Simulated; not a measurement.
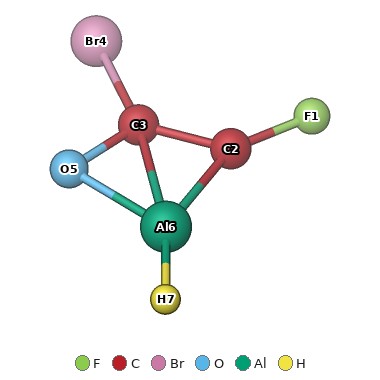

The system is C₂HAlBrFO (SMILES F[C]1=C(Br)[O][AlH]1) with the probe HF; the picture shows it without the atoms that are moved over the map. The probe is moved over a plane parallel to the molecule's main plane, 2.50 Å above it. Coordinates scanned: (1) x of the probe's H atom; (2) y of the probe's H atom. Nothing is relaxed (molecule and probe rigid, the probe upright with H nearest the plane). The scan uses a 13 × 9 grid. Points are written as (first, second). Energies: kJ/mol, counted from molecule and probe far apart, each relaxed in its own basis (no counterpoise correction). Computed with an electronic-structure code, RHF/def2-SVPD.

Range: x of the probe's H atom from −4.68 to 4.68 Å; y of the probe's H atom from −3.12 to 3.12 Å.

**Predict the map.**

The lowest grid point is at (0.00 Å, −2.34 Å), −12.4 kJ/mol from molecule and probe far apart, each relaxed in its own basis (no counterpoise correction). The highest grid point, (−2.34 Å, −0.78 Å), lies 48.0 kJ/mol above the lowest.

```
y of the probe's H atom ↓, x of the probe's H atom →  −4.68  −3.90  −3.12  −2.34  −1.56  −0.78   0.00   0.78  1.56  2.34  3.12  3.90  4.68
                                                3.12    1.5    1.8    1.5   −0.1   −3.2   −6.9   −9.5   −9.5  −7.7  −5.6  −4.0  −2.7  −1.8
                                                2.34    2.4    3.4    3.9    2.3   −1.8   −6.8  −10.4  −10.8  −9.0  −6.9  −5.1  −3.4  −2.1
                                                1.56    3.2    5.7    8.5    8.4    2.7   −4.6   −8.8   −9.4  −8.7  −7.9  −6.2  −4.0  −2.2
                                                0.78    3.6    7.9   15.5   20.5   13.2   −0.6   −7.4   −7.6  −7.9  −8.8  −7.3  −4.2  −2.1
                                                0.00    3.1    8.5   21.0   34.4   29.4    9.1   −3.4   −5.1  −6.4  −8.7  −7.2  −3.8  −1.6
                                               −0.78    2.3    7.1   19.8   35.5   32.8   11.7   −1.8   −4.3  −6.4  −8.8  −6.8  −3.3  −1.2
                                               −1.56    1.7    5.1   13.5   22.4   17.8    0.9   −8.4   −8.3  −8.7  −9.4  −6.8  −3.3  −1.3
                                               −2.34    1.5    3.4    7.1    9.4    3.9   −6.9  −12.4  −11.1  −9.5  −8.4  −5.9  −3.2  −1.5
                                               −3.12    1.2    2.1    3.1    2.7   −1.3   −7.2  −10.3   −9.6  −7.8  −6.2  −4.4  −2.7  −1.4
```

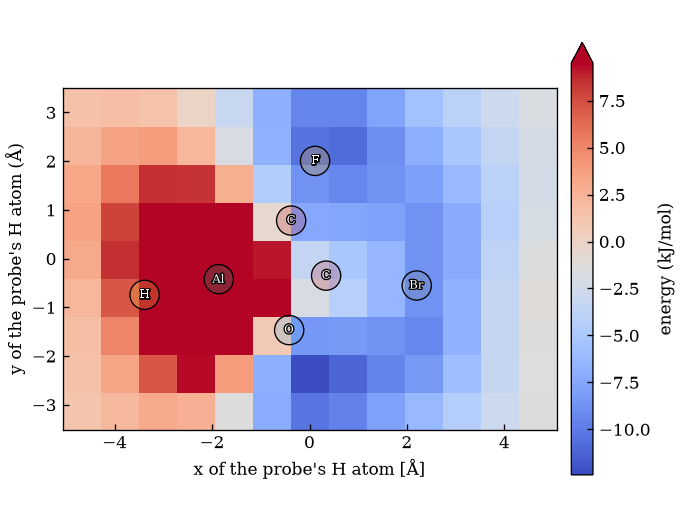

In the figure: one coloured cell a grid point, labelled circles for the molecule's atoms, projected on the plane, one colour for all values above the top of the scale.

Time for the 117 points that were run: 29 min on 1 thread of Intel(R) Xeon(R) Platinum 8259CL CPU @ 2.50GHz (Skylake/Cascade Lake), with other jobs on the host.
